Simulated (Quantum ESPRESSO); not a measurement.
**Magnetic state of MnPt from several starts**

Aim: find out which collinear order of MnPt costs least.

Method: PBEsol; plane waves with GBRV 1.5 PBEsol potentials, no spin-orbit coupling, in Quantum ESPRESSO 7.5.

### Step 1. The structure

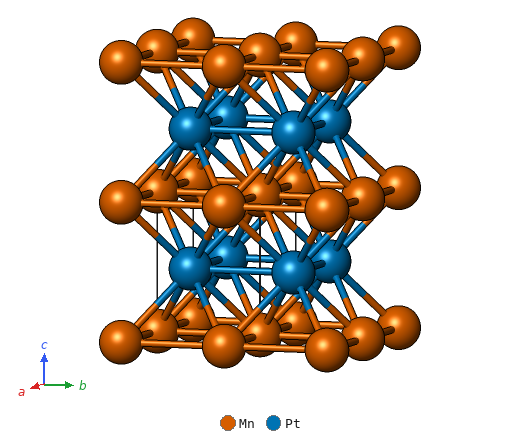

Start, viewed slightly off an axis; manganese orange, platinum blue. 2×2×2 cells are drawn. Some periodic images of atoms are drawn too.

The cell comes from the Crystallography Open Database.

### Step 2. Run 1 (ferro +)

The signs are those of the starting moments on the seeded atoms, the atoms that are given a moment.

pw.in

```
&CONTROL
  calculation = 'scf'
  prefix = 'pwscf'
  outdir = './tmp'
  pseudo_dir = './pseudo'
  disk_io = 'nowf'
/
&SYSTEM
  ibrav = 0
  celldm(1) = 8
  nat = 2
  ntyp = 2
  ecutwfc = 40
  ecutrho = 280
  nbnd = 24
  occupations = 'smearing'
  smearing = 'fd'
  degauss = 0.0110248
  nspin = 2
  starting_magnetization(1) = 0.2333
  starting_magnetization(2) = 0
/
&ELECTRONS
  conv_thr = 4d-09
  electron_maxstep = 150
  mixing_beta = 0.3
/
ATOMIC_SPECIES
Mn     54.9380 mn_pbesol_v1.5.uspp.F.UPF
Pt    195.0840 pt_pbesol_v1.4.uspp.F.UPF
CELL_PARAMETERS alat
   0.6684906165864    0.0000000000000    0.0000000000000
   0.0000000000000    0.6684906165864    0.0000000000000
   0.0000000000000    0.0000000000000    0.8645497020163
ATOMIC_POSITIONS crystal
Mn      0.0000000000    0.0000000000    0.0000000000
Pt      0.5000000000    0.5000000000    0.5000000000
K_POINTS automatic
14 14 10 0 0 0
```

Run with:

```sh
$ OMP_NUM_THREADS=1 mpirun -n 4 pw.x -nk 4 -in pw.in > pw.out
```

Output:

```text
Program PWSCF v.7.5 starts

     Message from routine setup:
     using ibrav=0 with symmetry is DISCOURAGED, use correct ibrav instead

     K-points division:     npool     =       4
     Subspace diagonalization in iterative solution of the eigenvalue problem:

     G-vector sticks info
     --------------------
     sticks:   dense  smooth     PW     G-vecs:    dense   smooth      PW
     Sum         641     357    121                15733     6759    1257

     Using Slab Decomposition

     bravais-lattice index     =            0
     lattice parameter (alat)  =       8.0000  a.u.
     unit-cell volume          =     197.8111 (a.u.)^3
     number of atoms/cell      =            2
     number of atomic types    =            2
     number of electrons       =        31.00
     number of Kohn-Sham states=           24
     kinetic-energy cutoff     =      40.0000  Ry
     charge density cutoff     =     280.0000  Ry
     scf convergence threshold =      4.0E-09
     mixing beta               =       0.3000
     number of iterations used =            8  plain     mixing
     Exchange-correlation= SLA  PW   PSX  PSC
                           (   1   4  10   8   0   0   0)

     celldm(1)=   8.000000  celldm(2)=   0.000000  celldm(3)=   0.000000
     celldm(4)=   0.000000  celldm(5)=   0.000000  celldm(6)=   0.000000

     crystal axes: (cart. coord. in units of alat)
               a(1) = (   0.668491   0.000000   0.000000 )
               a(2) = (   0.000000   0.668491   0.000000 )
               a(3) = (   0.000000   0.000000   0.864550 )

     reciprocal axes: (cart. coord. in units 2 pi/alat)
               b(1) = (  1.495907  0.000000  0.000000 )
               b(2) = (  0.000000  1.495907  0.000000 )
               b(3) = (  0.000000  0.000000  1.156671 )

     PseudoPot. # 1 for Mn read from file:
     mn_pbesol_v1.5.uspp.F.UPF
     Pseudo is Ultrasoft + core correction, Zval = 15.0
     Generated by new atomic code, or converted to UPF format
     Using radial grid of  859 points,  6 beta functions with:
                l(1) =   0
                l(2) =   0
                l(3) =   1
                l(4) =   1
                l(5) =   2
                l(6) =   2
     Q(r) pseudized with  8 coefficients,  rinner =    0.950   0.950   0.950
                                                       0.950   0.950

     PseudoPot. # 2 for Pt read from file:
     pt_pbesol_v1.4.uspp.F.UPF
     Pseudo is Ultrasoft + core correction, Zval = 16.0
     Generated by new atomic code, or converted to UPF format
     Using radial grid of  985 points,  6 beta functions with:
                l(1) =   0
                l(2) =   0
                l(3) =   1
                l(4) =   1
                l(5) =   2
                l(6) =   2
     Q(r) pseudized with  8 coefficients,  rinner =    1.300   1.300   1.300
                                                       1.300   1.300

     atomic species   valence    mass     pseudopotential
     Mn               15.00    54.93800     Mn( 1.00)
     Pt               16.00   195.08400     Pt( 1.00)

     Starting magnetic structure
     atomic species   magnetization
     Mn              0.233
     Pt              0.000

     16 Sym. Ops., with inversion, found

   Cartesian axes

     site n.     atom                  positions (alat units)
         1        Mn     tau(   1) = (   0.0000000   0.0000000   0.0000000  )
         2        Pt     tau(   2) = (   0.3342453   0.3342453   0.4322749  )

     number of k points=   216  Fermi-Dirac smearing, width (Ry)=  0.0110

     Number of k-points >= 100: set verbosity='high' to print them.

     Dense  grid:    15733 G-vectors     FFT dimensions: (  30,  30,  40)

     Smooth grid:     6759 G-vectors     FFT dimensions: (  24,  24,  27)

     Check: negative core charge=   -0.000034
     Generating pointlists ...
     new r_m :   0.2642 (alat units)  2.1138 (a.u.) for type    1
     new r_m :   0.2642 (alat units)  2.1138 (a.u.) for type    2

     Initial potential from superposition of free atoms

     starting charge      29.9999, renormalised to      31.0000

     negative rho (up, down):  9.176E-02 9.192E-02
     Starting wfcs are   25 randomized atomic wfcs

     Self-consistent Calculation

     iteration #  1     ecut=    40.00 Ry     beta= 0.30
     Davidson diagonalization with overlap
     ethr =  1.00E-02,  avg # of iterations =  4.3

     negative rho (up, down):  8.688E-02 8.686E-02

     total energy              =    -421.30314042 Ry
     estimated scf accuracy    <       2.45492789 Ry

     total magnetization       =     2.43 Bohr mag/cell
     absolute magnetization    =     2.61 Bohr mag/cell

     iteration #  2     ecut=    40.00 Ry     beta= 0.30
     Davidson diagonalization with overlap
     ethr =  7.92E-03,  avg # of iterations =  2.0

     negative rho (up, down):  8.685E-02 8.644E-02

     total energy              =    -421.42673663 Ry
     estimated scf accuracy    <       0.95832745 Ry

     total magnetization       =     3.21 Bohr mag/cell
     absolute magnetization    =     3.23 Bohr mag/cell

     iteration #  3     ecut=    40.00 Ry     beta= 0.30
     Davidson diagonalization with overlap
     ethr =  3.09E-03,  avg # of iterations =  1.9

     negative rho (up, down):  8.585E-02 8.508E-02

     total energy              =    -421.53192871 Ry
     estimated scf accuracy    <       1.24396447 Ry

     total magnetization       =     2.84 Bohr mag/cell
     absolute magnetization    =     2.93 Bohr mag/cell

     [... further iterations left out ...]

     iteration # 12     ecut=    40.00 Ry     beta= 0.30
     Davidson diagonalization with overlap
     ethr =  2.23E-09,  avg # of iterations =  2.0

     negative rho (up, down):  8.599E-02 8.258E-02

     total energy              =    -421.66996126 Ry
     estimated scf accuracy    <       0.00000004 Ry

     total magnetization       =     4.10 Bohr mag/cell
     absolute magnetization    =     4.18 Bohr mag/cell

     iteration # 13     ecut=    40.00 Ry     beta= 0.30
     Davidson diagonalization with overlap
     ethr =  1.34E-10,  avg # of iterations =  1.9

     negative rho (up, down):  8.599E-02 8.258E-02

     total energy              =    -421.66996129 Ry
     estimated scf accuracy    <       0.00000003 Ry

     total magnetization       =     4.10 Bohr mag/cell
     absolute magnetization    =     4.18 Bohr mag/cell

     iteration # 14     ecut=    40.00 Ry     beta= 0.30
     Davidson diagonalization with overlap
     ethr =  9.80E-11,  avg # of iterations =  1.2

     negative rho (up, down):  8.599E-02 8.258E-02

     total energy              =    -421.66996130 Ry
     estimated scf accuracy    <          5.0E-09 Ry

     total magnetization       =     4.10 Bohr mag/cell
     absolute magnetization    =     4.18 Bohr mag/cell

     iteration # 15     ecut=    40.00 Ry     beta= 0.30
     Davidson diagonalization with overlap
     ethr =  1.61E-11,  avg # of iterations =  2.0

     negative rho (up, down):  8.599E-02 8.258E-02

     Magnetic moment per site  (integrated on atomic sphere of radius R)
     atom   1 (R=0.264)  charge= 13.6092  magn=  3.6711
     atom   2 (R=0.264)  charge= 13.8800  magn=  0.3390

     End of self-consistent calculation

     Number of k-points >= 100: set verbosity='high' to print the bands.

     the Fermi energy is    18.8037 ev

!    total energy              =    -421.66996130 Ry
     estimated scf accuracy    <          1.1E-10 Ry
     smearing contrib. (-TS)   =      -0.00817869 Ry
     internal energy E=F+TS    =    -421.66178261 Ry

     The total energy is F=E-TS. E is the sum of the following terms:
     one-electron contribution =    -119.09859330 Ry
     hartree contribution      =      80.75733865 Ry
     xc contribution           =     -83.08105864 Ry
     ewald contribution        =    -300.23946933 Ry

     total magnetization       =     4.10 Bohr mag/cell
     absolute magnetization    =     4.18 Bohr mag/cell

     convergence has been achieved in  15 iterations

=------------------------------------------------------------------------------=
   JOB DONE.
=------------------------------------------------------------------------------=
```

Elapsed: 2.1 min, on 4 MPI ranks of Intel Xeon at 2.50GHz (Skylake/Cascade Lake), shared host; peak memory 0.42 GiB; 7.1 min of CPU time.

Spin moment in the atom's sphere by atom:

```csv
atom,spin moment in the atom's sphere (μB)
Mn1,3.67
Pt2,0.34
```

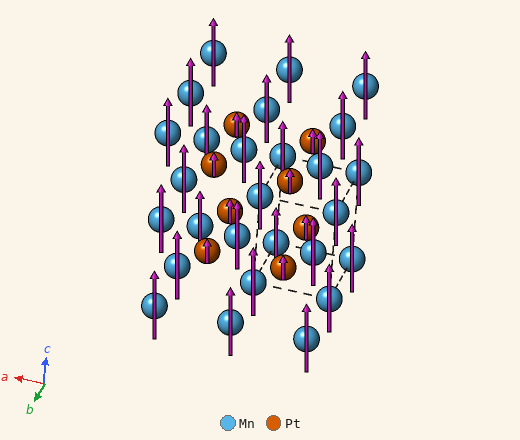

Spin moment in the atom's sphere as arrows, the longest 3.67 μB. Up and down stand for the sign. Arrows give size and sign along the axis of quantisation, drawn up and down the page. Each arrow also spans its atom, so small moments look longer than they are. 2×2×2 cells are drawn. Some periodic images of atoms are drawn too.

This step gave:

```yaml
smearing_term_ts: 0.1113 eV
magnetization: 4.103 μB
absolute_magnetization: 4.184 μB
final_state: ferromagnetic
```

### Step 3. Run 2 (antiferro q=(0,1/2,1/2) +−)

This order needs a doubled cell of 4 atoms. The wavevector q is in fractions of the reciprocal vectors of the crystal's primitive cell, as the cells of these inputs are built from it; moments change sign between cells as cos(2π q·R).

pw.in

```
&CONTROL
  calculation = 'scf'
  prefix = 'pwscf'
  outdir = './tmp'
  pseudo_dir = './pseudo'
  disk_io = 'nowf'
/
&SYSTEM
  ibrav = 0
  celldm(1) = 8
  nat = 4
  ntyp = 3
  ecutwfc = 40
  ecutrho = 280
  nbnd = 41
  occupations = 'smearing'
  smearing = 'fd'
  degauss = 0.0110248
  nspin = 2
  starting_magnetization(1) = 0.2333
  starting_magnetization(2) = -0.2333
  starting_magnetization(3) = 0
/
&ELECTRONS
  conv_thr = 8d-09
  electron_maxstep = 150
  mixing_beta = 0.3
/
ATOMIC_SPECIES
Mn1    54.9380 mn_pbesol_v1.5.uspp.F.UPF
Mn2    54.9380 mn_pbesol_v1.5.uspp.F.UPF
Pt    195.0840 pt_pbesol_v1.4.uspp.F.UPF
CELL_PARAMETERS alat
   0.6684906165864    0.0000000000000    0.0000000000000
   0.0000000000000    1.3369812331727    0.0000000000000
   0.0000000000000    0.6684906165864    0.8645497020163
ATOMIC_POSITIONS crystal
Mn1     0.0000000000    0.0000000000    0.0000000000
Mn2     0.0000000000    0.5000000000    0.0000000000
Pt      0.5000000000    0.0000000000    0.5000000000
Pt      0.5000000000    0.5000000000    0.5000000000
K_POINTS automatic
13 10 10 0 0 0
```

Output:

```text
[banner, memory and clock lines left out]
Program PWSCF v.7.5 starts

     Message from routine setup:
     using ibrav=0 with symmetry is DISCOURAGED, use correct ibrav instead

     bravais-lattice index     =            0
     lattice parameter (alat)  =       8.0000  a.u.
     unit-cell volume          =     395.6221 (a.u.)^3
     number of atoms/cell      =            4
     number of atomic types    =            3
     number of electrons       =        62.00
     number of Kohn-Sham states=           41
     kinetic-energy cutoff     =      40.0000  Ry
     charge density cutoff     =     280.0000  Ry
     scf convergence threshold =      8.0E-09
     mixing beta               =       0.3000
     number of iterations used =            8  plain     mixing
     Exchange-correlation= SLA  PW   PSX  PSC
                           (   1   4  10   8   0   0   0)

     celldm(1)=   8.000000  celldm(2)=   0.000000  celldm(3)=   0.000000
     celldm(4)=   0.000000  celldm(5)=   0.000000  celldm(6)=   0.000000

     crystal axes: (cart. coord. in units of alat)
               a(1) = (   0.668491   0.000000   0.000000 )
               a(2) = (   0.000000   1.336981   0.000000 )
               a(3) = (   0.000000   0.668491   0.864550 )

     reciprocal axes: (cart. coord. in units 2 pi/alat)
               b(1) = (  1.495907  0.000000  0.000000 )
               b(2) = (  0.000000  0.747954 -0.578336 )
               b(3) = (  0.000000  0.000000  1.156671 )

     PseudoPot. # 1 for Mn read from file:
     mn_pbesol_v1.5.uspp.F.UPF
     Pseudo is Ultrasoft + core correction, Zval = 15.0

     PseudoPot. # 2 for Mn read from file:
     mn_pbesol_v1.5.uspp.F.UPF
     Pseudo is Ultrasoft + core correction, Zval = 15.0

     PseudoPot. # 3 for Pt read from file:
     pt_pbesol_v1.4.uspp.F.UPF
     Pseudo is Ultrasoft + core correction, Zval = 16.0

     atomic species   valence    mass     pseudopotential
     Mn1              15.00    54.93800     Mn( 1.00)
     Mn2              15.00    54.93800     Mn( 1.00)
     Pt               16.00   195.08400     Pt( 1.00)

     Starting magnetic structure
     atomic species   magnetization
     Mn1             0.233
     Mn2            -0.233
     Pt              0.000

      8 Sym. Ops., with inversion, found

   Cartesian axes

     site n.     atom                  positions (alat units)
         1        Mn1    tau(   1) = (   0.0000000   0.0000000   0.0000000  )
         2        Mn2    tau(   2) = (   0.0000000   0.6684906   0.0000000  )
         3        Pt     tau(   3) = (   0.3342453   0.3342453   0.4322749  )
         4        Pt     tau(   4) = (   0.3342453   1.0027359   0.4322749  )

     number of k points=   217  Fermi-Dirac smearing, width (Ry)=  0.0110

     Number of k-points >= 100: set verbosity='high' to print them.

     Dense  grid:    31409 G-vectors     FFT dimensions: (  30,  60,  48)

     Smooth grid:    13551 G-vectors     FFT dimensions: (  24,  45,  36)

     Check: negative core charge=   -0.000035
     Generating pointlists ...
     new r_m :   0.2642 (alat units)  2.1138 (a.u.) for type    1
     new r_m :   0.2642 (alat units)  2.1138 (a.u.) for type    2
     new r_m :   0.2642 (alat units)  2.1138 (a.u.) for type    3

     Initial potential from superposition of free atoms

     starting charge      59.9998, renormalised to      62.0000

     negative rho (up, down):  1.899E-01 1.899E-01
     Starting wfcs are   50 randomized atomic wfcs

     Self-consistent Calculation

     iteration #  1     ecut=    40.00 Ry     beta= 0.30
     Davidson diagonalization with overlap
     ethr =  1.00E-02,  avg # of iterations =  2.1

     negative rho (up, down):  1.797E-01 1.797E-01

     total energy              =    -842.68035839 Ry
     estimated scf accuracy    <       4.75118729 Ry

     total magnetization       =    -0.00 Bohr mag/cell
     absolute magnetization    =     5.34 Bohr mag/cell

     iteration #  2     ecut=    40.00 Ry     beta= 0.30
     Davidson diagonalization with overlap
     ethr =  7.66E-03,  avg # of iterations =  2.0

     negative rho (up, down):  1.791E-01 1.791E-01

     total energy              =    -842.86511889 Ry
     estimated scf accuracy    <       2.00608640 Ry

     total magnetization       =     0.00 Bohr mag/cell
     absolute magnetization    =     6.34 Bohr mag/cell

     [... further iterations left out ...]

     iteration # 13     ecut=    40.00 Ry     beta= 0.30
     Davidson diagonalization with overlap
     ethr =  3.71E-09,  avg # of iterations =  1.9

     negative rho (up, down):  1.740E-01 1.740E-01

     total energy              =    -843.34779585 Ry
     estimated scf accuracy    <       0.00000002 Ry

     total magnetization       =    -0.00 Bohr mag/cell
     absolute magnetization    =     7.73 Bohr mag/cell

     iteration # 14     ecut=    40.00 Ry     beta= 0.30
     Davidson diagonalization with overlap
     ethr =  2.80E-11,  avg # of iterations =  4.2

     negative rho (up, down):  1.740E-01 1.740E-01

     Magnetic moment per site  (integrated on atomic sphere of radius R)
     atom   1 (R=0.264)  charge= 13.6051  magn=  3.6365
     atom   2 (R=0.264)  charge= 13.6052  magn= -3.6365
     atom   3 (R=0.264)  charge= 13.8785  magn= -0.0000
     atom   4 (R=0.264)  charge= 13.8785  magn=  0.0000

     End of self-consistent calculation

     Number of k-points >= 100: set verbosity='high' to print the bands.

     the Fermi energy is    18.9550 ev

!    total energy              =    -843.34779588 Ry
     estimated scf accuracy    <          6.8E-09 Ry
     smearing contrib. (-TS)   =      -0.01631395 Ry
     internal energy E=F+TS    =    -843.33148193 Ry

     The total energy is F=E-TS. E is the sum of the following terms:
     one-electron contribution =    -238.05411314 Ry
     hartree contribution      =     161.31647003 Ry
     xc contribution           =    -166.11490016 Ry
     ewald contribution        =    -600.47893865 Ry

     total magnetization       =    -0.00 Bohr mag/cell
     absolute magnetization    =     7.73 Bohr mag/cell

     convergence has been achieved in  14 iterations
```

Wall time 7.9 min (4 MPI ranks); peak memory 0.86 GiB.

Spin moment in the atom's sphere by atom:

```csv
atom,spin moment in the atom's sphere (μB)
Mn1,3.64
Mn2,-3.64
Pt3,0.00
Pt4,0.00
```

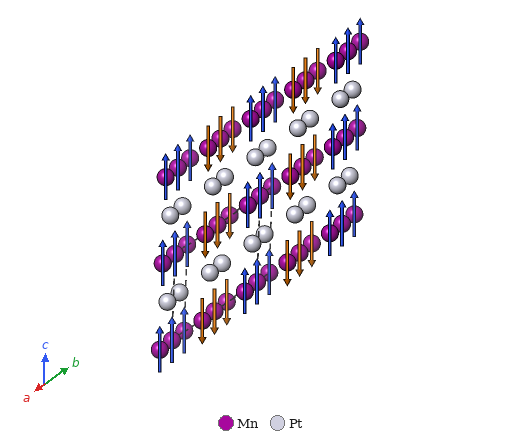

Spin moment in the atom's sphere as arrows, the longest 3.64 μB. Up and down stand for the sign. Arrows give size and sign along the axis of quantisation, drawn up and down the page. The two directions have two colours. 2×2×2 cells are drawn. Some periodic images of atoms are drawn too.

Read from the output:

| Item | Value |
| --- | --- |
| smearing term TS | 0.2220 eV |
| magnetization | 0 μB |
| absolute magnetization | 7.727 μB |
| final state | antiferromagnetic |

(Part 1 of 2 ends here.)

[Logs and program files are shortened in this print: banners, set-up blocks, solver, clock and traceback lines can be left out without a mark of their own.]

[Logs are printed without paths, hosts, clocks, repeated set-up lines and the standing remarks that a program may print on its own settings, such as how far it seeks lower states.]

[Hosts, paths, dates, database ids (printed as entryN), source tags and the programs' standing remarks are cut or masked in the printed files.]

[Where a cell is said to come from a database of computed structures, the database is the Materials Project.]
